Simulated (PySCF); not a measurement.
Consider C3H9Ga3O3 ((MeGaO)3 ring).

The calculation's input:

```
{"job": {"kind": "uv", "xc": "CAM-B3LYP", "basis": "def2-SVPD", "ip": false, "nstates": 15}, "charge": 0, "multiplicity": 1}
Ga    -0.270487    -1.733756     0.555243
C     -0.484097    -3.566441     1.174784
O      0.524861    -1.319229    -0.995525
Ga     0.801960     0.336661    -1.619552
C      1.745764     0.691880    -3.283691
O      0.158240     1.637772    -0.569627
Ga    -0.646767     1.399562     1.012632
C     -1.248481     2.874692     2.130796
O     -0.832570    -0.315976     1.494761
H     -1.430182    -3.681129     1.722244
H     -0.458863    -4.266490     0.328461
H      0.339905    -3.818487     1.859898
H      1.235988     1.479621    -3.856498
H      1.814852    -0.219872    -3.892333
H      2.764551     1.042220    -3.057791
H     -2.206032     2.626940     2.610277
H     -0.507354     3.055194     2.924539
H     -1.357599     3.793769     1.539122
```

Run with:

```sh
OMP_NUM_THREADS=2 python probes_run.py task.json out
```

Geometry: PBE0-D3(BJ)/def2-SVP.

Computed with CAM-B3LYP/def2-SVPD, SCF density, gas phase in PySCF 2.14.0.

What can the converged electron density and electron localisation function tell about the bonding?

Ga–O (1.79 Å): ρ is about 0.87 e/Å³ halfway; the ELF peaks at about 0.85 in the valence shell of O, 0.6 Å from its nucleus, and is about 0.20 at the midpoint.
C–Ga (1.95 Å): ρ at the midpoint is about 0.82 e/Å³; the ELF peaks at about 0.90 in the valence shell of C, 0.7 Å from its nucleus, and is about 0.60 at the midpoint.
C–H (1.10 Å): ρ at the midpoint is about 1.9 e/Å³; the ELF climbs to about 1 towards the hydrogen, as it does in any bond to H; a covalent bond by its length.

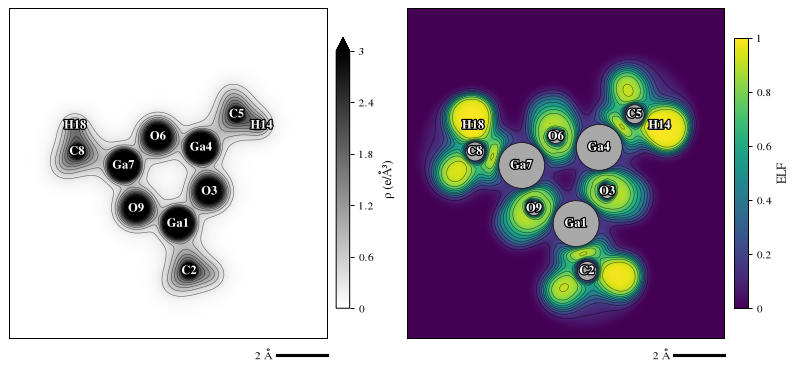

Computed electron density and electron localisation function on the plane of atoms C2, Ga1 and O3, in this order. Grey discs cover the atomic cores in the ELF map. 

Cost: the TDDFT CAM-B3LYP/def2-SVPD run behind this (18 atoms in its input) took 1.7 min of wall time on 2 threads of Intel Xeon 6975P-C, with a peak memory of 2.5 GiB. The host was shared with other jobs, which can slow a run.
